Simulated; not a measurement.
The crystal is GaS (GaSe type monolayer).

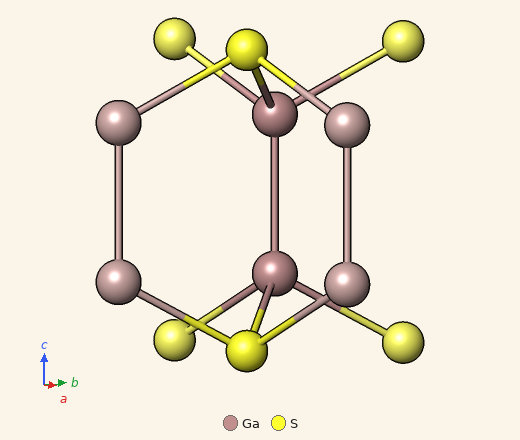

The structure (gallium pink, sulfur yellow). Some periodic images of atoms are drawn too.

The cell holds 4 atoms: 2 Ga and 2 S. Its edges and angles: a = 3.592 Å, b = 3.592 Å, c = 32.500 Å, α = 90.0°, β = 90.0°, γ = 120.0°. Vacuum lies along c.

```
Ga S
1.0
     3.59210    0.00000    0.00000
    -1.79605    3.11085    0.00000
     0.00000    0.00000   32.50000
Ga S
2 2
Cartesian
  0.0000 2.0739 17.4753
  0.0000 2.0739 15.0247
  1.7960 1.0369 18.5684
  1.7960 1.0369 13.9316
```

The structure was relaxed with PBE-D3(BJ). The runs that relaxed it are not among those shown.

Gaps computed with an electronic-structure code without a self-energy: PBE 2.54 eV and PBE+SOC 2.54 eV.

Q: What gap should G0W0 on PBE give (6×6×1 mesh, 482 empty bands, screening to 70 eV, PAW set soft_1 files)?

About 3.85 eV: on its mesh the run moves the gap from 2.54 eV by +1.31 eV. Bands and cutoff are finite, so the gap is not at the basis limit. The miss can reach some tenths of an eV and take either sign; the mesh is an error of its own. The mesh in the plane is coarse for a sheet; gap and any exciton binding can still move on denser ones. The many-body steps are scalar-relativistic: spin-orbit coupling is not in them.

What the underlying runs cost (GaS, 4 atoms, k-mesh 6×6×1, cutoff 420 eV), all on 1 × NVIDIA H100 80GB HBM3 (shared by up to 6 runs) with 3 threads of AMD EPYC 7R13 (Zen 3), shared host:

| run | level | empty bands | screening cutoff | frequencies | wall time |
| --- | --- | --- | --- | --- | --- |
| SCF and bands | PBE | – | – | – | 6.7 s |
| G0W0 | PBE | 482 | 70 eV | contour deformation | 43 s |
| SCF and bands | PBE, spin-orbit | – | – | – | 9.5 s |

[Paths, hosts, dates, memory and timing lines, banners, echoed tables and standing remarks are left out of the program output.]

[Logs are printed without paths, hosts, clocks, repeated set-up lines and the standing remarks that a program may print on its own settings, such as how far it seeks lower states.]

[Runs of the session that timed out or met a known fault of the program may be left out.]

[Cells called generated may have been cut or substituted from an entry of the Crystallography Open Database or the Materials Project.]

[Hosts, paths, dates, database ids (printed as entryN), source tags and the programs' standing remarks are cut or masked in the printed files.]
